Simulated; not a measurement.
# Molecular dynamics of CH6BClO (part 1 of 2)

The run: molecular dynamics of CH6BClO. Method and program: RKS B3LYP-D4/6-31G*.

It belongs to a series of runs on one base structure; here: dynamics from the highest image of the converged band.

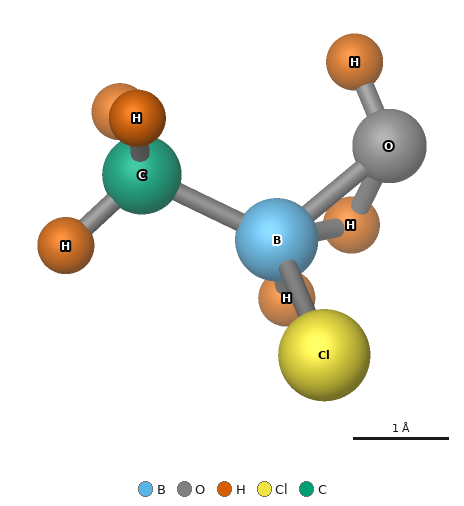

*The structure as given in the input (ball-and-stick view, seen at a tilt).*

Bond lengths as drawn: B–C 1.58 Å, B–Cl 1.81 Å, B–H 1.36 to 1.44 Å, B–O 1.58 Å, C–H 1.10 Å and H–O 0.97 to 1.27 Å.

### Input
```yaml
crystal:
  periodic: [false, false, false]
  atoms:
    - { symbol: B, position_ang: [0.047672, 0.226867, 0.052081] }
    - { symbol: O, position_ang: [0.024482, 0.015959, 1.614734] }
    - { symbol: H, position_ang: [-0.896832, -0.116526, 1.898777] }
    - { symbol: Cl, position_ang: [1.533123, -0.516702, -0.669979] }
    - { symbol: C, position_ang: [-1.343031, 0.018559, -0.667952] }
    - { symbol: H, position_ang: [-1.606541, -1.047722, -0.66636] }
    - { symbol: H, position_ang: [-2.162536, 0.569839, -0.186787] }
    - { symbol: H, position_ang: [-1.303974, 0.33721, -1.715006] }
    - { symbol: H, position_ang: [0.299398, 1.556749, 0.177543] }
    - { symbol: H, position_ang: [0.18094, 1.173766, 1.122848] }
basis:
  gaussian: { orbitals: "6-31G*" }
hamiltonian:
  xc: b3lyp
  dispersion: d4
md:
  timestep: 0.5
  n_steps: 105
  ensemble: nve
  temperature: 100.0
  initial_velocities: maxwell_boltzmann
  seed: 2045
```

Command:
```bash
dft run input.yaml --threads 1 --pin off --max-ram 2048MiB --backend cpu --events-out ev --progress --plain --runs-dir out
```

### Output
```
Engine: dft, aarch64-unknown-linux-gnu
Functional definition: B3LYP
  parameter a0 = 0.2
  parameter ax = 0.72
  parameter ac = 0.81
  exchange = (1 - a0 - ax)*slater_x + ax*b88_x + a0*exact_x
  correlation = (1 - ac)*vwn_rpa_c + ac*lyp_c
861 factors; integrals over basis functions are off by at most 6.0e-4 eV
mean field evaluation 1: about -16374.7398 eV, gradient 5.5e1 eV
mean field evaluation 2: about -16369.2321 eV, gradient 7.7e1 eV
mean field evaluation 4: about -16380.8440 eV, gradient 2.1e0 eV
mean field evaluation 8: about -16380.8623 eV, gradient 2.4e-2 eV
mean field -16380.86226386 eV, -601.9855848494 hartree, gradient 2.1e-5 eV, S^2 0.000000; 0 other end points of the search recorded, 0 dependent functions left out
the calculation of the forces begins
reference -16380.86246448 eV, -601.9855922224 hartree; 21, 21 occupied and 55, 55 virtual orbitals, 861 factors
md step     0: t =     0.00 fs  T =   100.0 K  F+E_penalty+E_count = -16381.13991716 eV  E_kin = 0.103408 eV  conserved = -16381.03650916 eV  (24 SCF iters)
these checks for a lower state are left out or cut short: starts, cluster_reference, orbital_swaps, neighbouring_geometries, increment
861 factors; integrals over basis functions are off by at most 6.0e-4 eV
mean field evaluation 16: about -16380.8494 eV, gradient 1.3e-3 eV
mean field -16380.85802684 eV, -601.9854291422 hartree, gradient 6.4e-6 eV, S^2 0.000000; 0 other end points of the search recorded, 0 dependent functions left out
the calculation of the forces begins
reference -16380.85822771 eV, -601.9854365237 hartree; 21, 21 occupied and 55, 55 virtual orbitals, 861 factors
md step     1: t =     0.50 fs  T =    96.4 K  F+E_penalty+E_count = -16381.13613768 eV  E_kin = 0.099719 eV  conserved = -16381.03641833 eV  (29 SCF iters)
[... from here on the SCF iterations and repeated set-up lines of each step are left out, up to the last step ...]
md step     2: t =     1.00 fs  T =    86.9 K  F+E_penalty+E_count = -16381.12605788 eV  E_kin = 0.089833 eV  conserved = -16381.03622504 eV  (29 SCF iters)
md step     3: t =     1.50 fs  T =    74.1 K  F+E_penalty+E_count = -16381.11261573 eV  E_kin = 0.076618 eV  conserved = -16381.03599743 eV  (29 SCF iters)
md step     4: t =     2.00 fs  T =    61.4 K  F+E_penalty+E_count = -16381.09932328 eV  E_kin = 0.063514 eV  conserved = -16381.03580905 eV  (23 SCF iters)
md step     5: t =     2.50 fs  T =    51.7 K  F+E_penalty+E_count = -16381.08912226 eV  E_kin = 0.053410 eV  conserved = -16381.03571179 eV  (23 SCF iters)
md step     6: t =     3.00 fs  T =    46.3 K  F+E_penalty+E_count = -16381.08356141 eV  E_kin = 0.047842 eV  conserved = -16381.03571928 eV  (23 SCF iters)
md step     7: t =     3.50 fs  T =    45.2 K  F+E_penalty+E_count = -16381.08255356 eV  E_kin = 0.046743 eV  conserved = -16381.03581030 eV  (23 SCF iters)
md step     8: t =     4.00 fs  T =    47.1 K  F+E_penalty+E_count = -16381.08469005 eV  E_kin = 0.048747 eV  conserved = -16381.03594294 eV  (23 SCF iters)
md step     9: t =     4.50 fs  T =    50.1 K  F+E_penalty+E_count = -16381.08789576 eV  E_kin = 0.051824 eV  conserved = -16381.03607151 eV  (23 SCF iters)
md step    10: t =     5.00 fs  T =    52.2 K  F+E_penalty+E_count = -16381.09016050 eV  E_kin = 0.054003 eV  conserved = -16381.03615794 eV  (23 SCF iters)
md step    11: t =     5.50 fs  T =    52.2 K  F+E_penalty+E_count = -16381.09015439 eV  E_kin = 0.053977 eV  conserved = -16381.03617709 eV  (23 SCF iters)
md step    12: t =     6.00 fs  T =    49.8 K  F+E_penalty+E_count = -16381.08762699 eV  E_kin = 0.051506 eV  conserved = -16381.03612065 eV  (23 SCF iters)
md step    13: t =     6.50 fs  T =    46.0 K  F+E_penalty+E_count = -16381.08352369 eV  E_kin = 0.047522 eV  conserved = -16381.03600191 eV  (23 SCF iters)
md step    14: t =     7.00 fs  T =    42.4 K  F+E_penalty+E_count = -16381.07974754 eV  E_kin = 0.043887 eV  conserved = -16381.03586014 eV  (23 SCF iters)
md step    15: t =     7.50 fs  T =    41.4 K  F+E_penalty+E_count = -16381.07853269 eV  E_kin = 0.042781 eV  conserved = -16381.03575151 eV  (23 SCF iters)
md step    16: t =     8.00 fs  T =    44.3 K  F+E_penalty+E_count = -16381.08157277 eV  E_kin = 0.045847 eV  conserved = -16381.03572606 eV  (23 SCF iters)
md step    17: t =     8.50 fs  T =    51.7 K  F+E_penalty+E_count = -16381.08926681 eV  E_kin = 0.053469 eV  conserved = -16381.03579831 eV  (24 SCF iters)
md step    18: t =     9.00 fs  T =    62.5 K  F+E_penalty+E_count = -16381.10051714 eV  E_kin = 0.064584 eV  conserved = -16381.03593304 eV  (24 SCF iters)
md step    19: t =     9.50 fs  T =    74.7 K  F+E_penalty+E_count = -16381.11326981 eV  E_kin = 0.077207 eV  conserved = -16381.03606256 eV  (25 SCF iters)
md step    20: t =    10.00 fs  T =    86.5 K  F+E_penalty+E_count = -16381.12554166 eV  E_kin = 0.089418 eV  conserved = -16381.03612380 eV  (29 SCF iters)
md step    21: t =    10.50 fs  T =    97.0 K  F+E_penalty+E_count = -16381.13638593 eV  E_kin = 0.100297 eV  conserved = -16381.03608853 eV  (29 SCF iters)
md step    22: t =    11.00 fs  T =   106.7 K  F+E_penalty+E_count = -16381.14633962 eV  E_kin = 0.110370 eV  conserved = -16381.03596962 eV  (29 SCF iters)
md step    23: t =    11.50 fs  T =   117.4 K  F+E_penalty+E_count = -16381.15725695 eV  E_kin = 0.121452 eV  conserved = -16381.03580501 eV  (28 SCF iters, 3 dispersion substeps)
md step    24: t =    12.00 fs  T =   131.6 K  F+E_penalty+E_count = -16381.17176213 eV  E_kin = 0.136126 eV  conserved = -16381.03563628 eV  (28 SCF iters, 3 dispersion substeps)
md step    25: t =    12.50 fs  T =   151.9 K  F+E_penalty+E_count = -16381.19261179 eV  E_kin = 0.157111 eV  conserved = -16381.03550126 eV  (28 SCF iters, 3 dispersion substeps)
md step    26: t =    13.00 fs  T =   180.5 K  F+E_penalty+E_count = -16381.22210669 eV  E_kin = 0.186667 eV  conserved = -16381.03543936 eV  (28 SCF iters, 3 dispersion substeps)
md step    27: t =    13.50 fs  T =   218.6 K  F+E_penalty+E_count = -16381.26150092 eV  E_kin = 0.226001 eV  conserved = -16381.03550020 eV  (28 SCF iters, 3 dispersion substeps)
md step    28: t =    14.00 fs  T =   265.5 K  F+E_penalty+E_count = -16381.31030476 eV  E_kin = 0.274562 eV  conserved = -16381.03574309 eV  (29 SCF iters, 3 dispersion substeps)
md step    29: t =    14.50 fs  T =   318.4 K  F+E_penalty+E_count = -16381.36550812 eV  E_kin = 0.329294 eV  conserved = -16381.03621383 eV  (29 SCF iters, 3 dispersion substeps)
md step    30: t =    15.00 fs  T =   371.5 K  F+E_penalty+E_count = -16381.42108507 eV  E_kin = 0.384203 eV  conserved = -16381.03688218 eV  (28 SCF iters, 3 dispersion substeps)
md step    31: t =    15.50 fs  T =   416.9 K  F+E_penalty+E_count = -16381.46867822 eV  E_kin = 0.431136 eV  conserved = -16381.03754198 eV  (28 SCF iters, 3 dispersion substeps)
md step    32: t =    16.00 fs  T =   447.8 K  F+E_penalty+E_count = -16381.50080995 eV  E_kin = 0.463052 eV  conserved = -16381.03775768 eV  (28 SCF iters, 3 dispersion substeps)
md step    33: t =    16.50 fs  T =   464.2 K  F+E_penalty+E_count = -16381.51713047 eV  E_kin = 0.480052 eV  conserved = -16381.03707809 eV  (28 SCF iters, 3 dispersion substeps)
md step    34: t =    17.00 fs  T =   478.2 K  F+E_penalty+E_count = -16381.53015111 eV  E_kin = 0.494496 eV  conserved = -16381.03565501 eV  (28 SCF iters, 3 dispersion substeps)
md step    35: t =    17.50 fs  T =   509.8 K  F+E_penalty+E_count = -16381.56179474 eV  E_kin = 0.527176 eV  conserved = -16381.03461897 eV  (28 SCF iters, 3 dispersion substeps)
md step    36: t =    18.00 fs  T =   572.3 K  F+E_penalty+E_count = -16381.62694552 eV  E_kin = 0.591805 eV  conserved = -16381.03514016 eV  (28 SCF iters, 3 dispersion substeps)
md step    37: t =    18.50 fs  T =   658.4 K  F+E_penalty+E_count = -16381.71774868 eV  E_kin = 0.680788 eV  conserved = -16381.03696051 eV  (26 SCF iters, 3 dispersion substeps)
md step    38: t =    19.00 fs  T =   743.6 K  F+E_penalty+E_count = -16381.80764703 eV  E_kin = 0.768974 eV  conserved = -16381.03867316 eV  (28 SCF iters, 3 dispersion substeps)
md step    39: t =    19.50 fs  T =   804.4 K  F+E_penalty+E_count = -16381.87114700 eV  E_kin = 0.831838 eV  conserved = -16381.03930938 eV  (28 SCF iters, 3 dispersion substeps)
md step    40: t =    20.00 fs  T =   830.9 K  F+E_penalty+E_count = -16381.89815230 eV  E_kin = 0.859216 eV  conserved = -16381.03893633 eV  (28 SCF iters, 3 dispersion substeps)
md step    41: t =    20.50 fs  T =   827.6 K  F+E_penalty+E_count = -16381.89384742 eV  E_kin = 0.855758 eV  conserved = -16381.03808898 eV  (28 SCF iters, 3 dispersion substeps)
md step    42: t =    21.00 fs  T =   806.5 K  F+E_penalty+E_count = -16381.87119611 eV  E_kin = 0.833995 eV  conserved = -16381.03720083 eV  (28 SCF iters, 3 dispersion substeps)
md step    43: t =    21.50 fs  T =   781.2 K  F+E_penalty+E_count = -16381.84429920 eV  E_kin = 0.807833 eV  conserved = -16381.03646636 eV  (28 SCF iters, 3 dispersion substeps)
md step    44: t =    22.00 fs  T =   763.1 K  F+E_penalty+E_count = -16381.82508936 eV  E_kin = 0.789152 eV  conserved = -16381.03593743 eV  (28 SCF iters, 3 dispersion substeps)
md step    45: t =    22.50 fs  T =   760.7 K  F+E_penalty+E_count = -16381.82222969 eV  E_kin = 0.786594 eV  conserved = -16381.03563532 eV  (28 SCF iters, 3 dispersion substeps)
md step    46: t =    23.00 fs  T =   778.5 K  F+E_penalty+E_count = -16381.84059749 eV  E_kin = 0.804993 eV  conserved = -16381.03560481 eV  (28 SCF iters, 3 dispersion substeps)
md step    47: t =    23.50 fs  T =   816.8 K  F+E_penalty+E_count = -16381.88051006 eV  E_kin = 0.844597 eV  conserved = -16381.03591273 eV  (27 SCF iters, 3 dispersion substeps)
md step    48: t =    24.00 fs  T =   870.4 K  F+E_penalty+E_count = -16381.93671233 eV  E_kin = 0.900111 eV  conserved = -16381.03660147 eV  (27 SCF iters, 3 dispersion substeps)
md step    49: t =    24.50 fs  T =   928.6 K  F+E_penalty+E_count = -16381.99786268 eV  E_kin = 0.960263 eV  conserved = -16381.03759954 eV  (27 SCF iters, 3 dispersion substeps)
md step    50: t =    25.00 fs  T =   976.0 K  F+E_penalty+E_count = -16382.04788321 eV  E_kin = 1.009278 eV  conserved = -16381.03860514 eV  (27 SCF iters, 3 dispersion substeps)
md step    51: t =    25.50 fs  T =   997.8 K  F+E_penalty+E_count = -16382.07081178 eV  E_kin = 1.031770 eV  conserved = -16381.03904159 eV  (27 SCF iters, 3 dispersion substeps)
md step    52: t =    26.00 fs  T =   987.5 K  F+E_penalty+E_count = -16382.05945650 eV  E_kin = 1.021132 eV  conserved = -16381.03832442 eV  (27 SCF iters, 3 dispersion substeps)
md step    53: t =    26.50 fs  T =   954.4 K  F+E_penalty+E_count = -16382.02348477 eV  E_kin = 0.986910 eV  conserved = -16381.03657484 eV  (27 SCF iters, 3 dispersion substeps)
md step    54: t =    27.00 fs  T =   920.6 K  F+E_penalty+E_count = -16381.98700145 eV  E_kin = 0.951941 eV  conserved = -16381.03506084 eV  (27 SCF iters, 3 dispersion substeps)
md step    55: t =    27.50 fs  T =   904.7 K  F+E_penalty+E_count = -16381.97070935 eV  E_kin = 0.935567 eV  conserved = -16381.03514202 eV  (27 SCF iters, 3 dispersion substeps)
md step    56: t =    28.00 fs  T =   906.1 K  F+E_penalty+E_count = -16381.97358068 eV  E_kin = 0.936980 eV  conserved = -16381.03660031 eV  (26 SCF iters, 3 dispersion substeps)
md step    57: t =    28.50 fs  T =   906.8 K  F+E_penalty+E_count = -16381.97566883 eV  E_kin = 0.937710 eV  conserved = -16381.03795840 eV  (27 SCF iters, 3 dispersion substeps)
md step    58: t =    29.00 fs  T =   889.5 K  F+E_penalty+E_count = -16381.95806017 eV  E_kin = 0.919805 eV  conserved = -16381.03825511 eV  (27 SCF iters, 3 dispersion substeps)
md step    59: t =    29.50 fs  T =   850.1 K  F+E_penalty+E_count = -16381.91671205 eV  E_kin = 0.879052 eV  conserved = -16381.03765971 eV  (27 SCF iters, 3 dispersion substeps)
md step    60: t =    30.00 fs  T =   796.9 K  F+E_penalty+E_count = -16381.86080131 eV  E_kin = 0.824013 eV  conserved = -16381.03678878 eV  (27 SCF iters, 3 dispersion substeps)
md step    61: t =    30.50 fs  T =   742.7 K  F+E_penalty+E_count = -16381.80403604 eV  E_kin = 0.767966 eV  conserved = -16381.03607021 eV  (25 SCF iters, 3 dispersion substeps)
md step    62: t =    31.00 fs  T =   698.7 K  F+E_penalty+E_count = -16381.75809372 eV  E_kin = 0.722466 eV  conserved = -16381.03562725 eV  (25 SCF iters, 3 dispersion substeps)
md step    63: t =    31.50 fs  T =   672.1 K  F+E_penalty+E_count = -16381.73038657 eV  E_kin = 0.694955 eV  conserved = -16381.03543184 eV  (25 SCF iters, 3 dispersion substeps)
md step    64: t =    32.00 fs  T =   666.1 K  F+E_penalty+E_count = -16381.72421635 eV  E_kin = 0.688763 eV  conserved = -16381.03545308 eV  (25 SCF iters, 3 dispersion substeps)
md step    65: t =    32.50 fs  T =   680.2 K  F+E_penalty+E_count = -16381.73913989 eV  E_kin = 0.703423 eV  conserved = -16381.03571715 eV  (25 SCF iters, 3 dispersion substeps)
md step    66: t =    33.00 fs  T =   710.1 K  F+E_penalty+E_count = -16381.77062313 eV  E_kin = 0.734342 eV  conserved = -16381.03628116 eV  (25 SCF iters, 3 dispersion substeps)
md step    67: t =    33.50 fs  T =   746.8 K  F+E_penalty+E_count = -16381.80936291 eV  E_kin = 0.772219 eV  conserved = -16381.03714347 eV  (25 SCF iters, 3 dispersion substeps)
md step    68: t =    34.00 fs  T =   777.1 K  F+E_penalty+E_count = -16381.84166910 eV  E_kin = 0.803566 eV  conserved = -16381.03810302 eV  (25 SCF iters, 3 dispersion substeps)
md step    69: t =    34.50 fs  T =   787.5 K  F+E_penalty+E_count = -16381.85294745 eV  E_kin = 0.814296 eV  conserved = -16381.03865140 eV  (27 SCF iters, 3 dispersion substeps)
md step    70: t =    35.00 fs  T =   771.1 K  F+E_penalty+E_count = -16381.83554001 eV  E_kin = 0.797403 eV  conserved = -16381.03813736 eV  (27 SCF iters, 3 dispersion substeps)
md step    71: t =    35.50 fs  T =   736.3 K  F+E_penalty+E_count = -16381.79787762 eV  E_kin = 0.761427 eV  conserved = -16381.03645091 eV  (27 SCF iters, 3 dispersion substeps)
md step    72: t =    36.00 fs  T =   706.2 K  F+E_penalty+E_count = -16381.76498604 eV  E_kin = 0.730278 eV  conserved = -16381.03470839 eV  (27 SCF iters, 3 dispersion substeps)
md step    73: t =    36.50 fs  T =   703.5 K  F+E_penalty+E_count = -16381.76194933 eV  E_kin = 0.727440 eV  conserved = -16381.03450902 eV  (27 SCF iters, 3 dispersion substeps)
md step    74: t =    37.00 fs  T =   730.8 K  F+E_penalty+E_count = -16381.79175530 eV  E_kin = 0.755732 eV  conserved = -16381.03602351 eV  (27 SCF iters, 3 dispersion substeps)
md step    75: t =    37.50 fs  T =   768.9 K  F+E_penalty+E_count = -16381.83287132 eV  E_kin = 0.795070 eV  conserved = -16381.03780127 eV  (27 SCF iters, 3 dispersion substeps)
md step    76: t =    38.00 fs  T =   793.4 K  F+E_penalty+E_count = -16381.85909573 eV  E_kin = 0.820490 eV  conserved = -16381.03860580 eV  (26 SCF iters, 3 dispersion substeps)
md step    77: t =    38.50 fs  T =   792.3 K  F+E_penalty+E_count = -16381.85762414 eV  E_kin = 0.819254 eV  conserved = -16381.03837034 eV  (27 SCF iters, 3 dispersion substeps)
md step    78: t =    39.00 fs  T =   767.5 K  F+E_penalty+E_count = -16381.83122933 eV  E_kin = 0.793621 eV  conserved = -16381.03760831 eV  (25 SCF iters, 3 dispersion substeps)
md step    79: t =    39.50 fs  T =   729.7 K  F+E_penalty+E_count = -16381.79132838 eV  E_kin = 0.754584 eV  conserved = -16381.03674457 eV  (25 SCF iters, 3 dispersion substeps)
md step    80: t =    40.00 fs  T =   691.9 K  F+E_penalty+E_count = -16381.75146515 eV  E_kin = 0.715476 eV  conserved = -16381.03598875 eV  (25 SCF iters, 3 dispersion substeps)
md step    81: t =    40.50 fs  T =   665.6 K  F+E_penalty+E_count = -16381.72371776 eV  E_kin = 0.688266 eV  conserved = -16381.03545143 eV  (25 SCF iters, 3 dispersion substeps)
md step    82: t =    41.00 fs  T =   659.0 K  F+E_penalty+E_count = -16381.71670189 eV  E_kin = 0.681480 eV  conserved = -16381.03522163 eV  (25 SCF iters, 3 dispersion substeps)
md step    83: t =    41.50 fs  T =   675.7 K  F+E_penalty+E_count = -16381.73405602 eV  E_kin = 0.698687 eV  conserved = -16381.03536875 eV  (25 SCF iters, 3 dispersion substeps)
md step    84: t =    42.00 fs  T =   713.1 K  F+E_penalty+E_count = -16381.77332855 eV  E_kin = 0.737411 eV  conserved = -16381.03591732 eV  (25 SCF iters, 3 dispersion substeps)
md step    85: t =    42.50 fs  T =   762.9 K  F+E_penalty+E_count = -16381.82566624 eV  E_kin = 0.788860 eV  conserved = -16381.03680642 eV  (25 SCF iters, 3 dispersion substeps)
md step    86: t =    43.00 fs  T =   811.5 K  F+E_penalty+E_count = -16381.87695331 eV  E_kin = 0.839130 eV  conserved = -16381.03782288 eV  (25 SCF iters, 3 dispersion substeps)
md step    87: t =    43.50 fs  T =   844.1 K  F+E_penalty+E_count = -16381.91138246 eV  E_kin = 0.872848 eV  conserved = -16381.03853438 eV  (25 SCF iters, 3 dispersion substeps)
md step    88: t =    44.00 fs  T =   850.8 K  F+E_penalty+E_count = -16381.91820322 eV  E_kin = 0.879825 eV  conserved = -16381.03837798 eV  (25 SCF iters, 3 dispersion substeps)
md step    89: t =    44.50 fs  T =   834.3 K  F+E_penalty+E_count = -16381.89986824 eV  E_kin = 0.862751 eV  conserved = -16381.03711694 eV  (25 SCF iters, 3 dispersion substeps)
```

Cost: a run of the B3LYP-D4/6-31G* dynamics calculation behind this (10 atoms in its input) took 4 min of wall time on one thread of AMD EPYC 7R43 (Zen 3), with a peak memory of 0.16 GiB. The host was shared, so the time is rough. The program was a development build.
